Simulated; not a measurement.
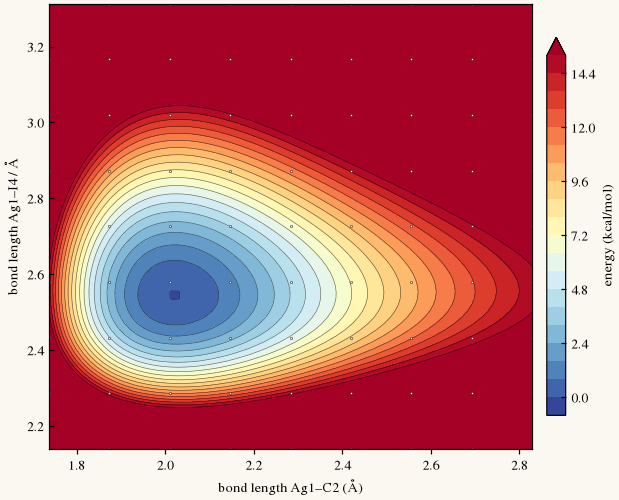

Ag(CO)I. First axis: bond length Ag1–C2. Second axis: bond length Ag1–I4. Nothing is relaxed (all other coordinates rigid). The grid has 9 × 9 points. Points are written as (first, second). Energies are in kcal/mol, from the relaxed molecule at the same level. Level of theory: RKS PBE0-D4/def2-TZVP.

Drawn: filled contours, dots at the grid points, one colour for all values above the top of the scale. Between grid points the surface is interpolated.

Where is the minimum, and how stiff is the well along each coordinate?

The interpolated minimum is at bond length Ag1–C2 ≈ 2.019 Å, bond length Ag1–I4 ≈ 2.548 Å. The curvatures there are about 8.3 eV/Å² and 9.7 eV/Å², with a cross term of about 0 eV/Å². Round the minimum the two coordinates are nearly uncoupled. (1 eV is 23.1 kcal/mol.)

Cost: the run behind this (4 atoms in its input) took 9.3 min of wall time on one thread of Arm Neoverse V1. The host was shared, and the program was a development build.
